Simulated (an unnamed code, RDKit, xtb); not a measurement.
# C4H8ClNO: which of the isomers drawn lies lowest?

Which of a sample of isomers of C4H8ClNO is the most stable in the gas at 298.15 K, and what are its properties? The sample is small against all isomers, and the most stable one of this formula need not be in it.

Plan: many cheap relaxations first (GFN2-xTB), then density-functional screening, relaxation at PBE-D3(BJ)/def2-SVP, vibrations (at GFN2-xTB) and a final energy. The numbers are computed, not measured.

### 1 Drawing up candidates

Isomers were taken from a list of plausible structures; this is a sample, not all of them. That gives 4 candidates.

| label | SMILES | spin |
| --- | --- | --- |
| c173 | NC(=O)CCCCl | singlet |
| c260 | CO/C(=C\Cl)CN | singlet |
| c642 | C[C@H](CCl)C(N)=O | singlet |
| c744 | CNC(=O)CCCl | singlet |

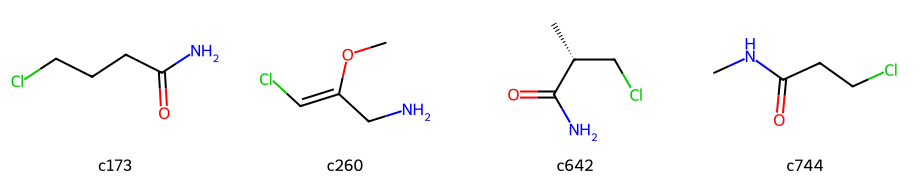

Structural formulas of the candidates.

Candidates are built by distance geometry, with a force field where one applies, in up to four conformers (letters a to d).

### 2 First filter: tight binding

All 15 starts are relaxed the same way. One of them, c260d (taken from a list of plausible isomers, embedded by distance geometry and MMFF94), in full:

File start.xyz:

```xyz
15
c260d
C      0.204424    -1.602199     1.815788
C     -1.177611     0.065444     0.878684
C     -0.521044     0.680945    -0.142419
C     -2.705284    -0.102205     0.889150
Cl     1.146874     1.058159    -0.153164
N     -3.090269    -1.525957     1.034030
O     -0.517691    -0.337907     2.038758
H      0.504954    -1.946270     2.805268
H      1.147838    -1.391711     1.281767
H     -0.387464    -2.346557     1.321889
H     -1.047940     1.060754    -0.990101
H     -3.107011     0.292285    -0.040023
H     -3.091806     0.474352     1.707354
H     -2.665921    -2.036211     0.314492
H     -2.760811    -1.848210     1.915892
```

Started as:

```bash
$ xtb start.xyz --gfn 2 --opt
```

The log of the run, shortened:

```text
* xtb version 6.7.1
[...]
          :  # basis functions                  42          :
[...]
          :  # electrons                        42          :
[...]
          :  Hamiltonian                  GFN2-xTB          :
[...]
          :  net charge                          0          :
          :  unpaired electrons                  0          :
[...]
   *** convergence criteria satisfied after 12 iterations ***
[...]
   *** GEOMETRY OPTIMIZATION CONVERGED AFTER 25 ITERATIONS ***
[...]
   *** convergence criteria satisfied after 3 iterations ***
[...]
         ::                     SUMMARY                     ::
         :::::::::::::::::::::::::::::::::::::::::::::::::::::
         :: total energy             -24.139427570472 Eh    ::
         :: gradient norm              0.000291075459 Eh/a0 ::
         :: HOMO-LUMO gap              4.480190943257 eV    ::
         ::.................................................::
         :: SCC energy               -24.376050505843 Eh    ::
         :: -> isotropic ES            0.026405168829 Eh    ::
         :: -> anisotropic ES          0.002928459996 Eh    ::
         :: -> anisotropic XC          0.009630044713 Eh    ::
         :: -> dispersion             -0.010027171129 Eh    ::
         :: repulsion energy           0.236622935372 Eh    ::
         :: add. restraining           0.000000000000 Eh    ::
         :: total charge               0.000000000000 e     ::
         :::::::::::::::::::::::::::::::::::::::::::::::::::::
[...]
        21        2.0000           -0.3762454             -10.2382 (HOMO)
        22                         -0.2116014              -5.7580 (LUMO)
[...]
     #   Z          covCN         q      C6AA      α(0)
     1   6          3.639     0.033    20.387     6.494
     2   6          2.843     0.117    25.415     8.262
     3   6          2.804    -0.015    28.373     8.726
     4   6          3.739     0.002    20.626     6.480
     5  17          0.907    -0.196   105.291    15.698
     6   7          2.629    -0.327    28.410     7.916
     7   8          1.705    -0.252    18.174     5.756
     8   1          0.925     0.061     2.192     2.315
     9   1          0.924     0.052     2.293     2.368
    10   1          0.924     0.051     2.312     2.378
    11   1          0.926     0.058     2.218     2.329
    12   1          0.924     0.051     2.309     2.376
    13   1          0.924     0.069     2.100     2.266
    14   1          0.860     0.143     1.452     1.888
[...]
     #   Z sym  total        # sym  WBO       # sym  WBO       # sym  WBO
 ---------------------------------------------------------------------------
     1   6      3.940 --     8      0.980    10      0.978     9      0.978
                             7      0.973
     2   6      3.940 --     3      1.766     7      1.087     4      0.961
     3   6      3.882 --     2      1.766    11      0.966     5      0.959
                             7      0.129
     4   6      3.985 --     6      1.029    12      0.972    13      0.964
                             2      0.961
     5  17      1.085 --     3      0.959
     6   7      3.030 --     4      1.029    14      0.967    15      0.963
     7   8      2.258 --     2      1.087     1      0.973     3      0.129
     8   1      0.996 --     1      0.980
     9   1      0.997 --     1      0.978
    10   1      0.997 --     1      0.978
[...]
molecular dipole:
                 x           y           z       tot (Debye)
 q only:       -0.448      -0.219       0.381
   full:        0.142      -0.268       0.146       0.857
molecular quadrupole (traceless):
[...]
          | TOTAL ENERGY              -24.139427570472 Eh   |
          | GRADIENT NORM               0.000291075459 Eh/α |
          | HOMO-LUMO GAP               4.480190943257 eV   |
           -------------------------------------------------
[...]
```

### 3 The minima found

15 of the 15 relaxations converged; 3 ended on a minimum already found. 12 distinct structures remain:

| label | start | SMILES after | spin | energy (kcal/mol) |
| --- | --- | --- | --- | --- |
| c744b | drawn | CNC(=O)CCCl | singlet | 0.0 |
| c744a | drawn | CNC(=O)CCCl | singlet | 0.6 |
| c642d | drawn | C[C@H](CCl)C(N)=O | singlet | 0.7 |
| c173a | drawn | NC(=O)CCCCl | singlet | 0.8 |
| c642c | drawn | C[C@H](CCl)C(N)=O | singlet | 0.9 |
| c642a | drawn | C[C@H](CCl)C(N)=O | singlet | 1.1 |
| c173c | drawn | NC(=O)CCCCl | singlet | 1.7 |
| c173b | drawn | NC(=O)CCCCl | singlet | 2.2 |
| c173d | drawn | NC(=O)CCCCl | singlet | 2.2 |
| c260d | drawn | CO/C(=C\Cl)CN | singlet | 33.3 |
| c260b | drawn | CO/C(=C\Cl)CN | singlet | 35.4 |
| c260a | drawn | CO/C(=C\Cl)CN | singlet | 35.5 |

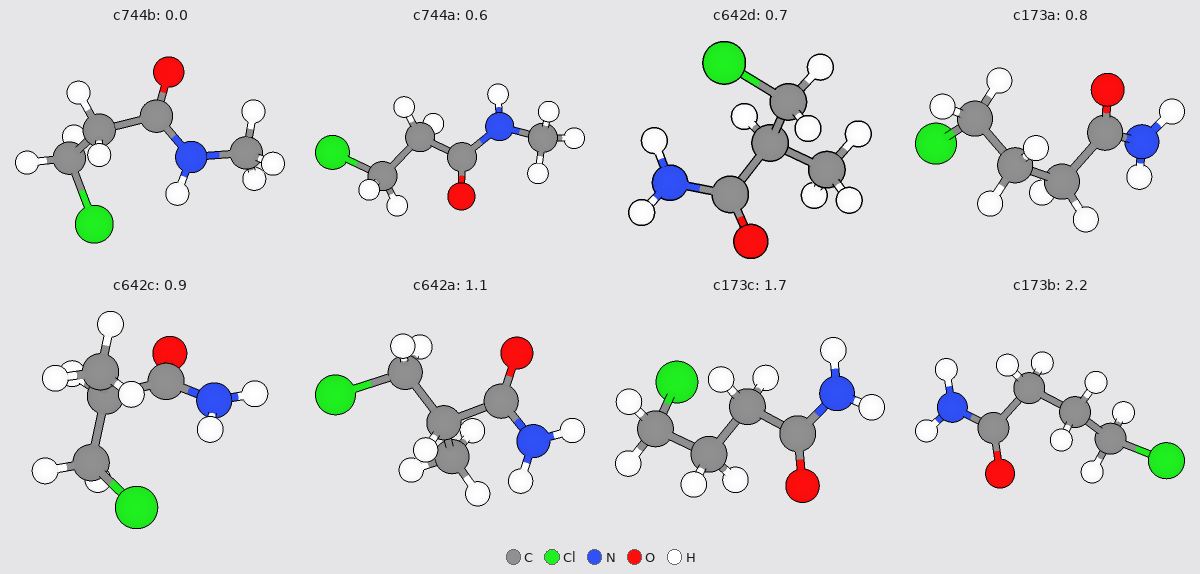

The 8 lowest minima that did not fall apart, with their GFN2-xTB energies in kcal/mol.

### 4 Screening with a density functional

A choice of the minima (the low ones first, few conformers of a pattern, up to a cap) and the lowest that fell apart get a single point at r2SCAN-D4/def2-SVP on the tight-binding geometry, and one at HF/STO-3G for comparison. The lowest singlets are also tried as triplets at the same geometry (label ending in t). Within 30 kcal/mol but not screened, among others: c642a, c173b, c173d. The first, c744b:

File input.yaml:

```yaml
crystal:
  periodic: [false, false, false]
  atoms:
    - symbol: C
      position_ang: [-1.397740, -0.091812, -1.431450]
    - symbol: C
      position_ang: [-0.316044, -0.125390, 0.760509]
    - symbol: C
      position_ang: [0.267312, 0.761615, 1.861367]
    - symbol: C
      position_ang: [1.665356, 1.242146, 1.500145]
    - symbol: Cl
      position_ang: [1.625087, 2.434997, 0.170743]
    - symbol: "N"
      position_ang: [-0.868840, 0.560892, -0.258676]
    - symbol: O
      position_ang: [-0.281480, -1.336012, 0.817829]
    - symbol: H
      position_ang: [-2.429324, 0.217054, -1.604572]
    - symbol: H
      position_ang: [-1.365747, -1.164889, -1.251433]
    - symbol: H
      position_ang: [-0.799502, 0.144951, -2.313351]
    - symbol: H
      position_ang: [-0.764791, 1.563234, -0.292582]
    - symbol: H
      position_ang: [-0.386903, 1.612384, 2.056111]
    - symbol: H
      position_ang: [0.343042, 0.154871, 2.765645]
    - symbol: H
      position_ang: [2.288226, 0.413548, 1.162662]
    - symbol: H
      position_ang: [2.138466, 1.743849, 2.344699]
basis:
  gaussian:
    orbitals: def2-SVP
magnetization:
  spin_polarized: false
  initial_magnetization: 0
hamiltonian:
  xc: {name: r2SCAN}
  dispersion: d4
scf:
  lower_state_search: "off"
```

Started as:

```bash
$ dft run input.yaml --threads 4 --pin off --max-ram 7830MiB --events-out events.jsonl --progress --plain --runs-dir runs
```

The log of the run, shortened:

```text
Warning: RAYON_NUM_THREADS=4 ignored (pool sized by the plan → 4); use --threads N
Functional definition: r2SCAN
  name "r2SCAN"
[...]
1606 factors; their error is unknown
[...]
mean field -20323.78935309 eV, -746.8854827668 hartree, gradient 7.7e-6 eV, S^2 0.000000; 0 other end points of the search recorded, 0 dependent functions left out
reference -20323.78936324 eV, -746.8854831397 hartree; 32, 32 occupied and 110, 110 virtual orbitals, 1606 factors
Total energy: -20323.88355099 eV, -746.8889444757 hartree
Checks for a lower state left out: stability, starts, cluster_reference, orbital_swaps, neighbouring_geometries, increment
```

It took 2 s on 4 threads of Arm Neoverse V1, shared host; peak memory 0.19 GiB.

Relative energies in kcal/mol, each column from its lowest structure that stays in one piece:

| label | SMILES | spin | GFN2-xTB | HF/STO-3G | r2SCAN-D4/def2-SVP |
| --- | --- | --- | --- | --- | --- |
| c173a | NC(=O)CCCCl | singlet | 0.8 | 0.0 | 0.0 |
| c642d | C[C@H](CCl)C(N)=O | singlet | 0.7 | 1.3 | 0.8 |
| c173c | NC(=O)CCCCl | singlet | 1.7 | 0.2 | 1.4 |
| c642c | C[C@H](CCl)C(N)=O | singlet | 0.9 | 2.4 | 1.7 |
| c744a | CNC(=O)CCCl | singlet | 0.6 | 0.9 | 6.3 |
| c744b | CNC(=O)CCCl | singlet | 0.0 | 2.1 | 6.5 |
| c642dt | C[C@H](CCl)C(N)=O | triplet | – | – | 121.7 |
| c173at | NC(=O)CCCCl | triplet | – | – | 123.6 |

### 5 Relaxing the best candidates

3 candidates are relaxed at PBE-D3(BJ)/def2-SVP (chosen among the lowest in one piece, one conformer a pattern). The first, c173a:

File input.yaml:

```yaml
crystal:
  periodic: [false, false, false]
  atoms:
    - symbol: C
      position_ang: [0.863823, -0.977022, 0.840053]
    - symbol: C
      position_ang: [0.238786, 0.322198, 1.326618]
    - symbol: C
      position_ang: [1.042241, 1.539608, 0.876250]
    - symbol: C
      position_ang: [0.959279, 1.754678, -0.624877]
    - symbol: Cl
      position_ang: [-0.717340, 2.104022, -1.132547]
    - symbol: "N"
      position_ang: [0.078786, -2.062207, 1.036077]
    - symbol: O
      position_ang: [1.961652, -1.057563, 0.338353]
    - symbol: H
      position_ang: [0.412951, -2.965212, 0.743404]
    - symbol: H
      position_ang: [-0.841061, -1.994986, 1.431761]
    - symbol: H
      position_ang: [0.200274, 0.287065, 2.417798]
    - symbol: H
      position_ang: [-0.784254, 0.392715, 0.952274]
    - symbol: H
      position_ang: [2.093574, 1.381319, 1.125009]
    - symbol: H
      position_ang: [0.685592, 2.429458, 1.397349]
    - symbol: H
      position_ang: [1.276906, 0.862479, -1.162113]
    - symbol: H
      position_ang: [1.559694, 2.609532, -0.934665]
basis:
  gaussian: {orbitals: def2-SVP}
total_charge: 0
hamiltonian: {xc: {name: PBE}, dispersion: d3bj}
scf: {lower_state_search: "off"}
relax: {f_tol: 0.006}
```

Started as:

```bash
$ dft run input.yaml --threads 4 --pin off --max-ram 7830MiB --events-out events.jsonl --progress --plain --runs-dir runs
```

The log of the run, shortened:

```text
Warning: RAYON_NUM_THREADS=4 ignored (pool sized by the plan → 4); use --threads N
[...]
Functional definition: PBE
  name "PBE"
[...]
1606 factors; their error is unknown
[...]
mean field -20314.51589851 eV, -746.5446895966 hartree, gradient 3.4e-6 eV, S^2 0.000000; 0 other end points of the search recorded, 0 dependent functions left out
[...]
reference -20314.51593448 eV, -746.5446909187 hartree; 32, 32 occupied and 110, 110 virtual orbitals, 1606 factors
relax step   1: F+E_penalty+E_count = -20314.88990674 eV  Δ(F+E_penalty+E_count) = +0.000e0 eV  max|allowed force component| = 1.557e0 eV/Å  Δτ_max = 0.0000 Å  (20 SCF iters, accepted)
[...]
relax step   4: F+E_penalty+E_count = -20314.97946993 eV  Δ(F+E_penalty+E_count) = -7.690e-4 eV  max|allowed force component| = 1.157e-1 eV/Å  Δτ_max = 0.0191 Å  (22 SCF iters, accepted)
[...]
Atom 6 at     1.985165    -1.071021     0.376077 Å, force     0.000828    -0.000678    -0.000024 eV/Å
Atom 7 at     0.399703    -2.994613     0.712883 Å, force     0.000462     0.001559     0.000467 eV/Å
Atom 8 at    -0.899582    -2.016019     1.378060 Å, force     0.004079     0.001131    -0.000835 eV/Å
Atom 9 at     0.251784     0.299827     2.469172 Å, force     0.000005    -0.000533     0.002146 eV/Å
Atom 10 at    -0.804083     0.404030     1.039198 Å, force    -0.003484     0.000611    -0.001081 eV/Å
Atom 11 at     2.113386     1.398852     1.109722 Å, force    -0.000863     0.000469    -0.000295 eV/Å
Atom 12 at     0.690700     2.452515     1.398542 Å, force     0.000013     0.000409     0.000311 eV/Å
Atom 13 at     1.336236     0.886163    -1.187616 Å, force    -0.000152     0.000046    -0.000100 eV/Å
Atom 14 at     1.537481     2.658713    -0.943031 Å, force    -0.000040    -0.000695    -0.000033 eV/Å
Dipole moment:    -0.325190    -0.266953     0.406601 e Å
Checks for a lower state left out: stability, starts, cluster_reference, orbital_swaps, neighbouring_geometries, increment
```

Run time: 22 s. Hardware: 4 threads of Arm Neoverse V1, shared host; peak memory 0.19 GiB.

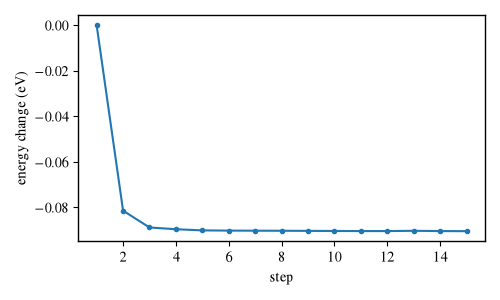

Energy along the run, all evaluated steps.

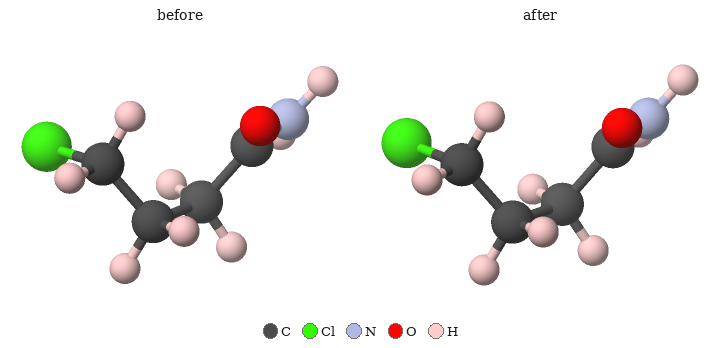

Before and after, at one scale.

After the run. Bond lengths: C1–C2 1.533 Å, C2–C3 1.527 Å, C3–C4 1.522 Å, C4–Cl5 1.816 Å, C1–N6 1.368 Å, C1–O7 1.229 Å, N6–H8 1.020 Å, N6–H9 1.018 Å, C2–H10 1.112 Å, C2–H11 1.111 Å, C3–H12 1.111 Å, C3–H13 1.109 Å, C4–H14 1.106 Å, C4–H15 1.106 Å. Some angles: C1–C2–C3 112.4°, C2–C1–N6 114.8°, C2–C1–O7 122.8°, N6–C1–O7 122.4°, C2–C3–C4 114.1°, C3–C4–Cl5 112.2°, C1–C2–H10 107.7°, C1–C2–H11 110.0°, C3–C2–H10 110.1°, C3–C2–H11 110.0°.

### 6 The relaxed candidates

| label | spin | r2SCAN-D4/def2-SVP (kcal/mol) | PBE-D3(BJ)/def2-SVP, relaxed (kcal/mol) | time |
| --- | --- | --- | --- | --- |
| c173a | singlet | 0.0 | 0.0 | 22 s |
| c642d | singlet | 0.8 | 0.4 | 58 s |
| c744a | singlet | 6.3 | 5.9 | 30 s |

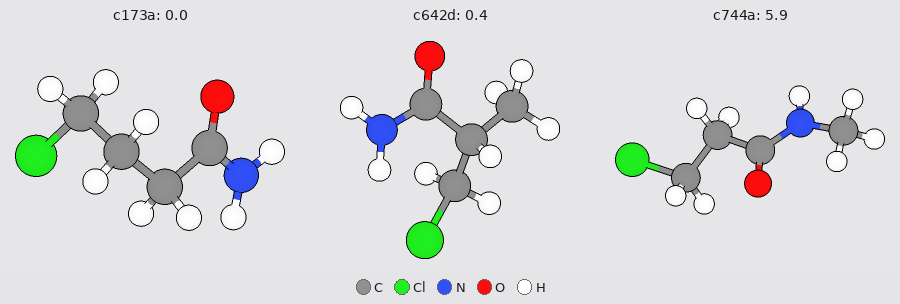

The relaxed structures, with energies at PBE-D3(BJ)/def2-SVP in kcal/mol.

### 7 Are they minima? Harmonic frequencies

The lowest few in one piece go on as finalists. In this search the thermal terms come from GFN2-xTB at its own nearest minimum. The first, c173a:

File start.xyz:

```xyz
15
c173a
C      0.858470    -0.993076     0.861814
C      0.257513     0.326755     1.358006
C      1.039064     1.543469     0.867106
C      0.958226     1.767427    -0.636322
Cl    -0.745771     2.050091    -1.196760
N      0.052612    -2.087029     1.023892
O      1.985165    -1.071021     0.376077
H      0.399703    -2.994613     0.712883
H     -0.899582    -2.016019     1.378060
H      0.251784     0.299827     2.469172
H     -0.804083     0.404030     1.039198
H      2.113386     1.398852     1.109722
H      0.690700     2.452515     1.398542
H      1.336236     0.886163    -1.187616
H      1.537481     2.658713    -0.943031
```

Started as:

```bash
$ xtb start.xyz --gfn 2 --ohess tight
```

The log of the run, shortened:

```text
* xtb version 6.7.1
[...]
          :  # basis functions                  42          :
[...]
          :  # electrons                        42          :
[...]
          :  Hamiltonian                  GFN2-xTB          :
[...]
          :  net charge                          0          :
          :  unpaired electrons                  0          :
[...]
   *** convergence criteria satisfied after 14 iterations ***
[...]
   *** GEOMETRY OPTIMIZATION CONVERGED AFTER 10 ITERATIONS ***
[...]
   *** convergence criteria satisfied after 3 iterations ***
[...]
         ::                     SUMMARY                     ::
         :::::::::::::::::::::::::::::::::::::::::::::::::::::
         :: total energy             -24.191129643973 Eh    ::
         :: gradient norm              0.000207823866 Eh/a0 ::
         :: HOMO-LUMO gap              5.153005595832 eV    ::
         ::.................................................::
         :: SCC energy               -24.436254871626 Eh    ::
         :: -> isotropic ES            0.046652746383 Eh    ::
         :: -> anisotropic ES          0.002305723943 Eh    ::
         :: -> anisotropic XC          0.007322721467 Eh    ::
         :: -> dispersion             -0.009960742647 Eh    ::
         :: repulsion energy           0.245125227654 Eh    ::
         :: add. restraining           0.000000000000 Eh    ::
         :: total charge              -0.000000000000 e     ::
         :::::::::::::::::::::::::::::::::::::::::::::::::::::
[...]
        21        2.0000           -0.4004079             -10.8957 (HOMO)
        22                         -0.2110376              -5.7426 (LUMO)
[...]
molecular dipole:
                 x           y           z       tot (Debye)
 q only:       -0.476      -0.441       0.872
   full:       -0.673      -0.505       0.897       3.125
molecular quadrupole (traceless):
[...]
          | TOTAL ENERGY              -24.191129644272 Eh   |
          | TOTAL ENTHALPY            -24.063128074598 Eh   |
          | TOTAL FREE ENERGY         -24.105928206446 Eh   |
          | GRADIENT NORM               0.000202847790 Eh/α |
[...]
```

### 8 Thermal terms of the finalists

As xtb prints them, at 298.15 K, with its own treatment of low modes:

| label | SMILES | spin | lowest mode (cm⁻¹) | zero-point (kcal/mol) | G − E (kcal/mol) |
| --- | --- | --- | --- | --- | --- |
| c173a | NC(=O)CCCCl | singlet | 31 | 74.5 | 53.5 |
| c642d | C[C@H](CCl)C(N)=O | singlet | 39 | 74.4 | 53.5 |
| c744a | CNC(=O)CCCl | singlet | 43 | 74.1 | 52.5 |

### 9 Last filter: a higher level

Each finalist gets a single point at CCSD(T)/def2-SVP + MP2/def2-TZVPP - MP2/def2-SVP.

c173a, CCSD(T)/def2-SVP:

File input.yaml:

```yaml
crystal:
  periodic: [false, false, false]
  atoms:
    - symbol: C
      position_ang: [0.858470, -0.993076, 0.861814]
    - symbol: C
      position_ang: [0.257513, 0.326755, 1.358006]
    - symbol: C
      position_ang: [1.039064, 1.543469, 0.867106]
    - symbol: C
      position_ang: [0.958226, 1.767427, -0.636322]
    - symbol: Cl
      position_ang: [-0.745771, 2.050091, -1.196760]
    - symbol: N
      position_ang: [0.052612, -2.087029, 1.023892]
    - symbol: O
      position_ang: [1.985165, -1.071021, 0.376077]
    - symbol: H
      position_ang: [0.399703, -2.994613, 0.712883]
    - symbol: H
      position_ang: [-0.899582, -2.016019, 1.378060]
    - symbol: H
      position_ang: [0.251784, 0.299827, 2.469172]
    - symbol: H
      position_ang: [-0.804083, 0.404030, 1.039198]
    - symbol: H
      position_ang: [2.113386, 1.398852, 1.109722]
    - symbol: H
      position_ang: [0.690700, 2.452515, 1.398542]
    - symbol: H
      position_ang: [1.336236, 0.886163, -1.187616]
    - symbol: H
      position_ang: [1.537481, 2.658713, -0.943031]
basis:
  gaussian: {orbitals: def2-SVP}
correlation: {method: ccsd_t, frozen_orbitals: {"N": 1, Cl: 5, H: 0, C: 1, O: 1}}
```

Started as:

```bash
$ dft run input.yaml --threads 4 --pin off --max-ram 7830MiB --events-out events.jsonl --progress --plain --runs-dir runs
```

The log of the run, shortened:

```text
Warning: RAYON_NUM_THREADS=4 ignored (pool sized by the plan → 4); use --threads N
Functional definition: HF
  name "HF"
[...]
1435 factors; integrals over basis functions are off by at most 1.2e-3 eV
[...]
mean field -20261.81255722 eV, -744.6078775281 hartree, gradient 7.1e-6 eV, S^2 0.000000; 0 other end points of the search recorded, 0 dependent functions left out
11 core orbitals not correlated: weight in the atoms' cores, before any rotation towards them, 1.000 or more for the frozen orbitals, at most 0.000 for the correlated occupied ones
reference -20261.81255722 eV, -744.6078775281 hartree; 21, 21 occupied and 110, 110 virtual orbitals, 1435 factors
second order -28.24439471 eV of doubles, -0.00000000 eV of singles
cycle   1  -29.03001890 eV  change   -7.9e-1 eV  update   1.3e-1
[...]
cycle   9  -29.93574803 eV  change   -1.9e-5 eV  update   2.8e-5
perturbative correction -0.93597462 eV, -0.0343964328 hartree
Total energy: -20292.68427987 eV, -745.7423924100 hartree
```

Wall time 32 s (4 threads of Arm Neoverse V1, shared host); peak memory 1.2 GiB.

(Continued in part 2 of 2.)
